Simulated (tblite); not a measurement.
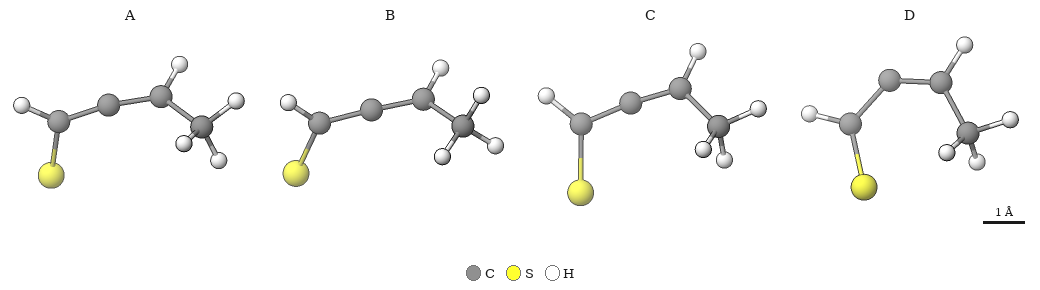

4 geometries from one relaxation of C₄H₅S (multiplicity 2), in shuffled order. A ball-and-stick model, seen at a tilt.

Level of theory: GFN2-xTB geometry optimisation, gas phase in tblite 0.8.0. 

> Put them in the order of the run, from the start to the converged end.

D, C, A, B. They are steps 0, 18, 30, 85, at +130.1 kJ/mol, +64.1 kJ/mol, +8.27 kJ/mol relative to the last. The S atom moves most after the best rigid fit: 1.91 Å. By element the largest moves are S 1.91 Å, H 1.14 Å, C 0.73 Å. Among the contacts that change: C–C 1.436 → 1.314 Å, C–S 1.644 → 1.722 Å, C–H 1.138 → 1.089 Å, C–C 1.314 → 1.293 Å. Bond angles that change, for instance: C–C–C 127.6° → 177.0°, C–C–H 116.4° → 121.7°, S–C–H 119.7° → 115.4°. Among other motions, groups turn about C–C by about 50°. The energy falls by 130.1 kJ/mol in 85 geometry steps. The run took 0.37 s on 1 thread of Arm Neoverse V1, with other jobs on the host.
